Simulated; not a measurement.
# The Re atom: HSE06 and PBE0 against PBE

How do the levels and moments change when part of the exchange is made exact, and what does it cost? PBE is run first for comparison.

Method: DFT, plane waves (420 eV) with PBE-made PAW files, scalar-relativistic; functionals as named at each step, in the unnamed code.

## (1) The system as given

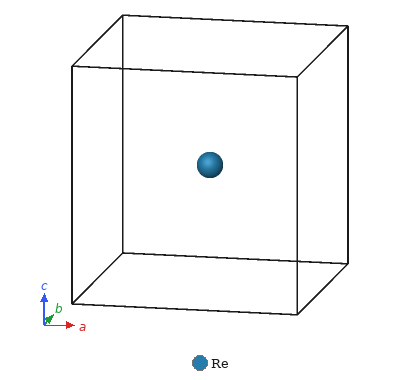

The box with its atom (rhenium blue).

A box of 14.0 × 14.4 × 14.8 Å, with unequal sides, keeps the periodic images far apart.

As a file:

```
Re
1.0
    14.00000    0.00000    0.00000
     0.00000   14.40000    0.00000
     0.00000    0.00000   14.80000
Re
1
Direct
  0.50000 0.50000 0.50000
```

## (2) PBE single point

The run with PBE.

input.yaml

```yaml
crystal:
  lattice:
    - [14.0, 0.0, 0.0]
    - [0.0, 14.4, 0.0]
    - [0.0, 0.0, 14.8]
  atoms:
    - { symbol: Re, position: [0.5, 0.5, 0.5], spin: 5.0 }
  symmetry: { detect: false, time_reversal: true }
hamiltonian:
  xc: pbe
  pseudopotentials:
    kind: paw
    paw:
      Re: "pseudopotentials/Re.paw"
basis:
  ecutwfc: 420
  fft_grid_basis: typed
kpoints:
  mp_grid: { grid: [1, 1, 1], shift: [0, 0, 0] }
magnetization:
  spin_polarized: true
scf:
  occupations: { method: fermi_dirac, width: 0.01 }
output:
  write_density: true
  write_potential: true
  elf: true
  volumetric_format: npy
```

Launch:

```bash
$ dft run input.yaml --threads 4 --pin off --max-ram 10240MiB --backend cpu --events-out ev --progress --plain --runs-dir out
```

What it wrote:

```text
Warning: RAYON_NUM_THREADS=4 ignored (pool sized by the plan → 4); use --threads N
Engine: dft, x86_64-unknown-linux-gnu
Pseudopotentials: kind: paw
Pseudopotential: Re, paw, valence charge 15, recommended cutoff 420 eV (normal), <dir>
Functional definition: PBE
  parameter kappa = 0.804
  parameter beta = 0.06672455060314922
  exchange = pbe_x(kappa = kappa, mu = beta*pi^2/3)
  correlation = pbe_c(beta = beta)
Crystal: 1 atoms, lattice volume = 2983.680 Å³
Basis set: ecut = 420 eV, 58327 PW (Γ)
Bands: 14, of which v1, the nominal top of the filled ones, is band 8 counted from 1 (7 counted from 0)
Symmetry: 1 space group operations
k-points: 1
Non-local potential: Re, projectors of the file, l = 0: 3, l = 1: 2, l = 2: 2, l = 3: 1
PAW form: soft (Blöchl's): semilocal exchange-correlation on the pseudo side does not see the compensation charge
PAW one-centre angular grid: Re, 590 points (default); XC on 64 Gauss nodes
Initial density: superposition of atomic densities (neutral atoms: chi_scale 0, normalization atom)
Starting moments: Σ|m| = 5 μB on 1 of 1 site
Initial wavefunctions: pseudopotential atomic-orbital guess
Functional: x = pbe(κ = 0.804, μ = 0.2195149727645171), c = pbe(β = 0.06672455060314922)
iter 1 solved again at ethr=1.99e-4 eV; its pass at ethr=3.10e-3 eV (dr2=2.98e-2 eV) is discarded
SCF iter   1: F=—  HF=-10860.207771 eV  |F-HF|=—  |Δ(HF+E_count)|=         —  Δρ=8.84e-4 (↑8.84e-4 ↓4.71e-4)  dr2=3.20e-2  dr2_m=9.62e-3  M=5.000 μB ∫|m|=5.020 μB  β_m=0.30  ethr=1.99e-4  ⟨swp⟩=1.0  Hψ=232  notcnv=0
Mixer restart at iter 1: flushing history
preconditioner: auto → Resta (q_TF=auto, 1.129 Å⁻¹)  ε∞=1.2  [insulator: Δε(μ)=1.369 eV  Ē_g=4.299 eV  σ=0.010 eV  W_gap=1.00  n_scr=80 (ndim 8)  ℏωp=1.8 eV  f_vac=0.932  D(μ)=0.00/eV (n_scr^D=0)  ε∞_Penn≈1.2  vacuum switching on, ρ_ref=1.3e-3 e/Å³]
spin=Collinear: Resta preconditioning applied to the charge; magnetization (m = ρ↑ − ρ↓) channel mixes plain (no charge-response kernel on spin).
SCF iter   2: F=—  HF=-10860.220550 eV  |F-HF|=—  |Δ(HF+E_count)|=   1.28e-2  Δρ=5.42e-4 (↑5.42e-4 ↓3.09e-4)  dr2=5.52e-3  dr2_m=4.44e-3  M=5.000 μB ∫|m|=5.021 μB  β_m=0.43  ethr=1.99e-4  ⟨swp⟩=2.0  Hψ=43  notcnv=0
SCF iter   3: F=—  HF=-10860.232786 eV  |F-HF|=—  |Δ(HF+E_count)|=   1.22e-2  Δρ=2.12e-4 (↑2.12e-4 ↓1.24e-4)  dr2=1.63e-4  dr2_m=7.39e-4  M=5.000 μB ∫|m|=5.024 μB  β_m=0.65  ethr=3.68e-5  ⟨swp⟩=4.0  Hψ=59  notcnv=0
SCF iter   4: F=—  HF=-10860.234760 eV  |F-HF|=—  |Δ(HF+E_count)|=   1.97e-3  Δρ=1.14e-5 (↑1.14e-5 ↓8.46e-6)  dr2=2.97e-6  dr2_m=2.42e-6  M=5.000 μB ∫|m|=5.026 μB  β_m=0.70  ethr=1.08e-6  ⟨swp⟩=3.0  Hψ=66  notcnv=0
SCF iter   5: F=—  HF=-10860.234764 eV  |F-HF|=—  |Δ(HF+E_count)|=   4.90e-6  Δρ=9.67e-7 (↑9.67e-7 ↓4.59e-7)  dr2=5.36e-8  dr2_m=5.78e-9  M=5.000 μB ∫|m|=5.026 μB  β_m=0.78  ethr=1.98e-8  ⟨swp⟩=2.0  Hψ=42  notcnv=0
SCF iter   6: F=-10860.234764 eV  HF=-10860.234764 eV  |F-HF|=6.58e-9  |Δ(HF+E_count)|=   4.88e-8  Δρ=2.45e-7 (↑2.45e-7 ↓1.83e-7)  dr2=1.15e-8  dr2_m=4.01e-10  M=5.000 μB ∫|m|=5.026 μB  ethr=3.57e-10  ⟨swp⟩=4.0  Hψ=105  notcnv=0
SCF 1 converged in 6 iterations: F = -10860.234764 eV  dr2 = 1.15e-8
iteration 6: the least curvature of the free energy that was read at this close is 0.491 (0.696 in the run's own bands): not negative
WARN: The output density's exchange-correlation potential varies sharply where the density is thin. Do not read a vacuum level from v_tot or v_xc, or from such a field of the output density. On a cell that repeats whose density bears no net charge and no dipole along the vacuum's axis use v_es (v_loc + v_h of the components); under efield.dipole_correction with no amplitude use v_es + v_field, which holds any external_charges[].barrier, or the levels of the report's work_function block, which leave it out; under a non-zero efield.amplitude the vacuum is tilted and has no level; on a cell that repeats and bears such a dipole with no correction it is tilted too, and efield.dipole_correction with no amplitude gives each side of its ramp a level where efield: is served; in a cell that repeats whose density bears a net charge (total_charge, or a fill off its count) it is curved and has none; of a slab under crystal.periodic whose density bears no net charge use v_es, which has a level on each side, short of where the two are joined; of another it falls or rises all the way out and has none; of a slab beside external_charges read slab_vacuum_level instead, which it has where they leave it neutral. The grid or the basis barely resolves most such structure, and the values can differ between equally converged runs; as a rule a tighter scf.convergence.dr2_threshold does not remove it. Where the density itself ripples (under the LDA too) a higher basis.ecutwfc lessens it. The files hold the spikes' plane waves up to the density's cutoff. Files: v_tot_of_output_density and the like, and their columns of v_z.tsv (output.write_potential); v_xc_of_output_density and the like, and their columns of v_comp_z.tsv (output.write_potential_components). Measured: with its Gaussian average of σ = 0.25 Å subtracted twice, the exchange-correlation potential is over 0.1 eV at 9329 of the grid points where the equally averaged density (valence and model cores) is under 1e-3 e/Å³, and 3.32 eV at the most among them, at an averaged density of 3.8e-6 e/Å³. The input density's (outcome.potential() and, of a run that writes arrays, v_tot and v_xc) is over 0.1 eV, so measured, at 9759 points of its own thin density, 3.29 eV at the most. See output.write_potential in the manual, Limitations
SCF converged after 6 iterations
Magnetization: 5.0000 μB (10.0000 up, 5.0000 down)
Absolute magnetization: 5.0258 μB (∫|ρ↑−ρ↓|, with the PAW one-centre terms)
Spin contamination: 0.0133 ħ² per cell (⟨S²⟩ above its minimum at these occupations)
Per-site moments (μB) at R_I (Å): [(5.000045049959716, 5.775)]
Free energy (F): -10860.234764 eV
Harris-Foulkes:  -10860.234764 eV  (|F-HF|=6.58e-9)
Internal energy: -10860.234764 eV  (E = F + TS)
E sigma→0 (E₀):  -10860.234764 eV
Fermi energy:    -3.975414 eV
--- Per-component energies (eV) ---
  E_band       = -488.709094
  E_kinetic    = 527.629287
  E_local      = -3506.269165  (includes V_loc(G=0)·N_el)
  E_nonlocal   = 59.611929
  E_hartree    = 1435.461711
  E_xc         = -395.402099
  E_vxc        = -292.798300  (∫ρ·V_xc dr)
  E_paw        = -8662.246546  (= ΣΔE_a)
  E_vpaw       = -147.806350  (= ΣTr[D̂ρ^β])
  E_aug_tail   = -0.000078  (compensation charges beyond the density's cutoff)
  E_ewald      = -319.019804
  E_smearing   = -0.000000  (= −TS)
  E_closure    = 0.000000  (closes the sum)
  Σ components = -10860.234764   (vs F -10860.234764, Δ=0.00e0)
--- Band table (eV) ---
  k-point 0 ↑: bands = ["-85.4428", "-47.5762", "-47.5762", "-47.5762", "-6.3983", "-6.2420", "-6.2420", "-6.2420", "-6.2420", "-6.2419", "-1.4131", "-1.4127", "-1.4120", "-0.0377"]
  k-point 0 ↓: bands = ["-83.4423", "-44.9462", "-44.9462", "-44.9462", "-4.6485", "-3.2863", "-3.2863", "-3.2862", "-3.2862", "-3.2862", "-0.7390", "-0.7370", "-0.7344", "-0.0501"]
```

Run time: 7.4 s. Hardware: 4 threads of AMD EPYC 9R45 (Zen 5), shared host; peak memory 1.6 GiB.

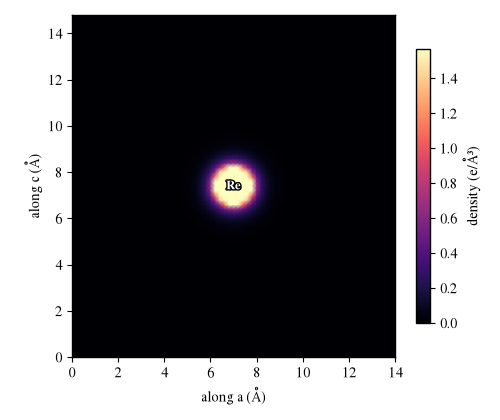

Density in a lattice plane of the grid's cell (edges 14.00 and 14.80 Å, at 0.500 of the third edge), which holds Re. Only atoms in the plane are labelled; the density scale stops at 1.57 e/Å³. It is the smooth density of the valence electrons, not physical close to the nuclei.

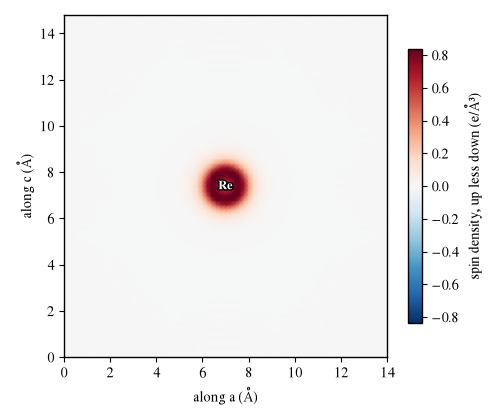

Spin density in a lattice plane of the grid's cell (edges 14.00 and 14.80 Å, at 0.500 of the third edge), which holds Re.

## (3) HSE06 single point

The run with HSE06.

input.yaml, as its differences from that of step 2:

```diff
@@ -9,3 +9,3 @@
 hamiltonian:
-  xc: pbe
+  xc: hse06
   pseudopotentials:
@@ -23,6 +23 @@
   occupations: { method: fermi_dirac, width: 0.01 }
-output:
-  write_density: true
-  write_potential: true
-  elf: true
-  volumetric_format: npy
```

Launch:

```bash
$ dft run input.yaml --threads 4 --pin off --max-ram 10240MiB --backend cpu --events-out ev --progress --plain --runs-dir out
```

What it wrote:

```text
Warning: RAYON_NUM_THREADS=4 ignored (pool sized by the plan → 4); use --threads N
[... 3 set-up lines as earlier in the session ...]
Functional definition: HSE06
  parameter a = 0.25
  parameter omega = 0.11/bohr
  exchange = pbe_x - a*pbe_x_sr(omega) + a*exact_x_sr(omega)
  correlation = pbe_c
Crystal: 1 atoms, lattice volume = 2983.680 Å³
Basis set: ecut = 420 eV, 58327 PW (Γ)
Bands: 14, of which v1, the nominal top of the filled ones, is band 8 counted from 1 (7 counted from 0)
[... 1 set-up line as earlier in the session ...]
k-points: 1
[... 2 set-up lines as earlier in the session ...]
PAW frozen core: Re, regenerated for the run's functional, and the local potential with it (the file was generated under x = pbe(κ = 0.804, μ = 0.2195149727645171), c = pbe(β = 0.06672455060314922))
[... 2 set-up lines as earlier in the session ...]
Starting moments: Σ|m| = 5 μB on 1 of 1 site
[... 1 set-up line as earlier in the session ...]
Functional: x = pbe(κ = 0.804, μ = 0.2195149727645171), c = pbe(β = 0.06672455060314922), warm-up for x = pbe(κ = 0.804, μ = 0.2195149727645171) + 0.25 (exact − pbe) at short range (hse, ω = 0.20786987370883472 Å⁻¹), c = pbe(β = 0.06672455060314922); HSE06 as pw.x's `hse` composes it (authors' and Libxc's form: `xc: wpbeh`)
iter 1 solved again at ethr=4.49e-5 eV; its pass at ethr=1.00e-1 eV (dr2=6.74e-3 eV) is discarded
SCF iter   1: F=—  HF=-10859.400802 eV  |F-HF|=—  |Δ(HF+E_count)|=         —  Δρ=9.83e-3 (↑9.59e-3 ↓9.83e-3)  dr2=3.14e-2  dr2_m=2.58e0  M=5.000 μB ∫|m|=5.006 μB  β_m=1.00  ethr=4.49e-5  ⟨swp⟩=19.5  Hψ=270  notcnv=1  reapply=2
eigensolver tolerance schedule calibrated: the retry pair's looser diagonalisation under-reported the residual by θ = 0.79 (0.23/decade); ethr = c·dr2/N_el runs at the constant in force after the calibration composes with the one it found (an armed cap, an earlier calibration), c = 1.8e-2
preconditioner: auto → none  [insulator: Δε(μ)=1.293 eV  Ē_g=4.121 eV  σ=0.010 eV  W_gap=1.00  n_scr=80 (ndim 8)  ℏωp=1.8 eV  f_vac=0.932  D(μ)=0.00/eV (n_scr^D=0)]
SCF iter   2: F=—  HF=-10860.254171 eV  |F-HF|=—  |Δ(HF+E_count)|=   8.53e-1  Δρ=8.08e-4 (↑8.08e-4 ↓5.47e-4)  dr2=2.75e-3  dr2_m=1.19e-2  M=5.000 μB ∫|m|=5.021 μB  β_m=1.00  ethr=3.80e-5  ⟨swp⟩=5.5  Hψ=125  notcnv=0
SCF iter   3: F=—  HF=-10860.246495 eV  |F-HF|=—  |Δ(HF+E_count)|=   7.68e-3  Δρ=2.06e-4 (↑2.06e-4 ↓8.49e-5)  dr2=8.85e-4  dr2_m=1.87e-4  M=5.000 μB ∫|m|=5.024 μB  β_m=1.00  ethr=3.34e-6  ⟨swp⟩=5.5  Hψ=103  notcnv=0  defer=1
SCF iter   4: F=—  HF=-10860.239190 eV  |F-HF|=—  |Δ(HF+E_count)|=   7.31e-3  Δρ=2.76e-5 (↑2.76e-5 ↓1.25e-5)  dr2=1.68e-5  dr2_m=4.80e-6  M=5.000 μB ∫|m|=5.025 μB  β_m=1.00  ethr=1.07e-6  ⟨swp⟩=4.5  Hψ=88  notcnv=0  defer=1
SCF iter   5: F=—  HF=-10860.235714 eV  |F-HF|=—  |Δ(HF+E_count)|=   3.48e-3  Δρ=1.75e-5 (↑1.75e-5 ↓4.62e-6)  dr2=1.07e-5  dr2_m=1.60e-6  M=5.000 μB ∫|m|=5.025 μB  β_m=0.30  ethr=2.03e-8  ⟨swp⟩=4.0  Hψ=90  notcnv=0
Mixer restart at iter 5: flushing history
spin-set hold released at iteration 5 (site moments contracting): the magnetisation degrees of freedom join the quasi-Newton model from the next iteration; the mixer history was flushed
SCF iter   6: F=—  HF=-10860.234103 eV  |F-HF|=—  |Δ(HF+E_count)|=   1.61e-3  Δρ=1.99e-5 (↑1.99e-5 ↓4.06e-6)  dr2=1.24e-5  dr2_m=2.60e-6  M=5.000 μB ∫|m|=5.025 μB  β_m=0.65  ethr=1.30e-8  ⟨swp⟩=4.0  Hψ=78  notcnv=0
SCF iter   7: F=-10860.232701 eV  HF=-10860.232704 eV  |F-HF|=2.59e-6  |Δ(HF+E_count)|=   1.40e-3  Δρ=8.43e-6 (↑8.43e-6 ↓2.03e-6)  dr2=3.66e-6  dr2_m=4.28e-7  M=5.000 μB ∫|m|=5.025 μB  ethr=1.30e-8  ⟨swp⟩=5.0  Hψ=94  notcnv=0
SCF 1 stopped early in 7 iterations: F = -10860.232701 eV  dr2 = 3.66e-6
Initial density: handed on by an earlier stage of this run
Starting moments: Σ|m| = 5 μB on 1 of 1 site; this step starts from the density that it was given
Initial wavefunctions: those handed on with the density
Functional: x = pbe(κ = 0.804, μ = 0.2195149727645171) + 0.25 (exact − pbe) at short range (hse, ω = 0.20786987370883472 Å⁻¹), c = pbe(β = 0.06672455060314922); HSE06 as pw.x's `hse` composes it (authors' and Libxc's form: `xc: wpbeh`)
Exchange kernel: α = 0.2500, screened, ω = 0.2079 Å⁻¹, Wigner–Seitz truncation, v(0) = 1021.6430 eV·Å³, q-mesh 1×1×1, nearest image of the exchange supercell L = 14.00 Å, pair-density grid 64×72×72, without the augmentation charges, whose exchange is taken in its separable form (sized by the pseudopotential files, 96×100×100 at the most)
Frozen-core exchange: fock
SCF iter   1: F=—  HF=-10862.227411 eV  |F-HF|=—  |Δ(HF+E_count)|=         —  Δρ=5.77e-4 (↑5.77e-4 ↓1.93e-4)  dr2=1.19e-2  dr2_m=1.89e-3  M=5.000 μB ∫|m|=5.039 μB  β_m=0.30  ethr=2.44e-7  ⟨swp⟩=12.0  Hψ=206  notcnv=0
preconditioner: auto → none  [insulator: Δε(μ)=2.658 eV  Ē_g=5.756 eV  σ=0.010 eV  W_gap=1.00  n_scr=80 (ndim 8)  ℏωp=1.8 eV  f_vac=0.931  D(μ)=0.00/eV (n_scr^D=0)]
SCF iter   2: F=—  HF=-10862.227718 eV  |F-HF|=—  |Δ(HF+E_count)|=   3.07e-4  Δρ=4.18e-4 (↑4.18e-4 ↓1.58e-4)  dr2=4.92e-3  dr2_m=1.02e-3  M=5.000 μB ∫|m|=5.041 μB  β_m=0.54  ethr=2.44e-7  ⟨swp⟩=4.5  Hψ=105  notcnv=0
SCF iter   3: F=—  HF=-10862.226583 eV  |F-HF|=—  |Δ(HF+E_count)|=   1.13e-3  Δρ=1.12e-4 (↑1.12e-4 ↓4.18e-5)  dr2=1.01e-3  dr2_m=5.10e-5  M=5.000 μB ∫|m|=5.043 μB  β_m=0.59  ethr=2.44e-7  ⟨swp⟩=5.5  Hψ=125  notcnv=0
SCF iter   4: F=—  HF=-10862.226092 eV  |F-HF|=—  |Δ(HF+E_count)|=   4.91e-4  Δρ=3.46e-5 (↑3.46e-5 ↓1.63e-5)  dr2=2.29e-5  dr2_m=8.58e-6  M=5.000 μB ∫|m|=5.042 μB  β_m=0.61  ethr=2.44e-7  ⟨swp⟩=4.0  Hψ=95  notcnv=0
SCF iter   5: F=—  HF=-10862.226095 eV  |F-HF|=—  |Δ(HF+E_count)|=   3.16e-6  Δρ=1.17e-5 (↑1.17e-5 ↓4.33e-6)  dr2=3.55e-6  dr2_m=1.07e-6  M=5.000 μB ∫|m|=5.042 μB  β_m=0.68  ethr=1.47e-7  ⟨swp⟩=2.5  Hψ=49  notcnv=0
iter 6 solved again at ethr=2.81e-10 eV; its pass at ethr=2.33e-8 eV (dr2=4.22e-8 eV) is discarded
SCF iter   6: F=-10862.226095 eV  HF=-10862.226095 eV  |F-HF|=1.58e-8  |Δ(HF+E_count)|=   7.86e-8  Δρ=1.71e-6 (↑1.71e-6 ↓9.76e-7)  dr2=4.46e-8  dr2_m=3.28e-8  M=5.000 μB ∫|m|=5.042 μB  ethr=2.81e-10  ⟨swp⟩=4.5  Hψ=134  notcnv=0  defer=5
SCF 2 converged in 6 iterations: F = -10862.226095 eV  dr2 = 4.46e-8
hybrid outer 1: dexx = +4.053e-3 eV, tail = 9.65e-6 eV
Exchange kernel: α = 0.2500, screened, ω = 0.2079 Å⁻¹, Wigner–Seitz truncation, v(0) = 1021.6430 eV·Å³, q-mesh 1×1×1, nearest image of the exchange supercell L = 14.00 Å, pair-density grid 64×72×72, without the augmentation charges, whose exchange is taken in its separable form (sized by the pseudopotential files, 96×100×100 at the most)
Frozen-core exchange: fock
SCF iter   1: F=—  HF=-10862.226266 eV  |F-HF|=—  |Δ(HF+E_count)|=         —  Δρ=6.50e-6 (↑6.50e-6 ↓3.29e-6)  dr2=5.64e-7  dr2_m=1.30e-7  M=5.000 μB ∫|m|=5.042 μB  β_m=0.30  ethr=3.22e-7  ⟨swp⟩=3.0  Hψ=61  notcnv=0
preconditioner: auto → none  [insulator: Δε(μ)=2.772 eV  Ē_g=5.700 eV  σ=0.010 eV  W_gap=1.00  n_scr=80 (ndim 8)  ℏωp=1.8 eV  f_vac=0.930  D(μ)=0.00/eV (n_scr^D=0)]
SCF iter   2: F=—  HF=-10862.226266 eV  |F-HF|=—  |Δ(HF+E_count)|=   6.24e-8  Δρ=4.70e-6 (↑4.70e-6 ↓2.35e-6)  dr2=3.03e-7  dr2_m=6.67e-8  M=5.000 μB ∫|m|=5.042 μB  β_m=0.65  ethr=3.74e-9  ⟨swp⟩=3.0  Hψ=48  notcnv=0
iter 3 solved again at ethr=8.69e-11 eV; its pass at ethr=2.02e-9 eV (dr2=1.30e-8 eV) is discarded
SCF iter   3: F=-10862.226266 eV  HF=-10862.226266 eV  |F-HF|=5.05e-9  |Δ(HF+E_count)|=   1.34e-7  Δρ=6.14e-7 (↑6.04e-7 ↓6.14e-7)  dr2=1.51e-8  dr2_m=3.00e-9  M=5.000 μB ∫|m|=5.042 μB  ethr=8.69e-11  ⟨swp⟩=3.5  Hψ=97  notcnv=0  defer=2
SCF 3 converged in 3 iterations: F = -10862.226266 eV  dr2 = 1.51e-8
hybrid outer 2: dexx = +1.872e-7 eV, tail = 4.54e-8 eV, Δε = 2.31e-3 eV (about 1.52e-4 eV left of the loop's levels)
this state was not tested for a lower state beside it, because the functional holds exact exchange (a hybrid, or Hartree-Fock), whose exchange loop this test does not read (fock_operator); the stability check (scf.self_checks: high) cannot read this state: a pseudopotential is PAW: the check reads norm-conserving sets alone
hybrid SCF converged: 2 outer / 9 inner (+7 warm-up), last move |dexx| = 1.87e-7 eV, tail = 4.54e-8 eV
Magnetization: 5.0000 μB (10.0000 up, 5.0000 down)
Absolute magnetization: 5.0424 μB (∫|ρ↑−ρ↓|, with the PAW one-centre terms)
Spin contamination: 0.0171 ħ² per cell (⟨S²⟩ above its minimum at these occupations)
Per-site moments (μB) at R_I (Å): [(5.000047693782954, 5.775)]
Free energy (F): -10862.226266 eV
Frozen-core exchange: fock
Harris-Foulkes:  -10862.226266 eV  (|F-HF|=5.05e-9)
Internal energy: -10862.226266 eV  (E = F + TS)
E sigma→0 (E₀):  -10862.226266 eV
Fermi energy:    -3.460012 eV
--- Per-component energies (eV) ---
  E_band       = -517.798032
  E_kinetic    = 527.501597
  E_local      = -3507.641125  (includes V_loc(G=0)·N_el)
  E_nonlocal   = 62.081500
  E_hartree    = 1436.755369
  E_xc         = -311.025017
  E_vxc        = -230.123697  (∫ρ·V_xc dr)
  E_exx        = -46.058199  (= α·E_x^exact, valence–valence)
  E_paw        = -8702.206268  (= ΣΔE_a)
  E_vpaw       = -151.014461  (= ΣTr[D̂ρ^β])
  E_aug_tail   = -0.000079  (compensation charges beyond the density's cutoff)
  E_ewald      = -319.019804
  E_core_change = -2.614240  (= ΣΔE_core)
  E_smearing   = -0.000000  (= −TS)
  E_closure    = 0.000000  (closes the sum)
  Σ components = -10862.226266   (vs F -10862.226266, Δ=0.00e0)
--- Band table (eV) ---
  k-point 0 ↑: bands = ["-89.7218", "-50.7228", "-50.7228", "-50.7228", "-7.3494", "-7.3493", "-7.3493", "-7.3493", "-7.3493", "-6.7430", "-1.1728", "-1.1721"]
  k-point 0 ↓: bands = ["-86.9890", "-46.8636", "-46.8636", "-46.8636", "-4.8383", "-2.0657", "-2.0656", "-2.0656", "-2.0656", "-2.0656", "-0.5917", "-0.5888"]
  guard bands above this table: 2 of the run's 14 bands. The solve was not asked for them (output.publish_guard_bands: true or output.eigenvalues: true publishes all)
```

It took 8.2 s on 4 threads of AMD EPYC 9R45 (Zen 5), shared host; peak memory 2.3 GiB.

[end of part 1 of 2]
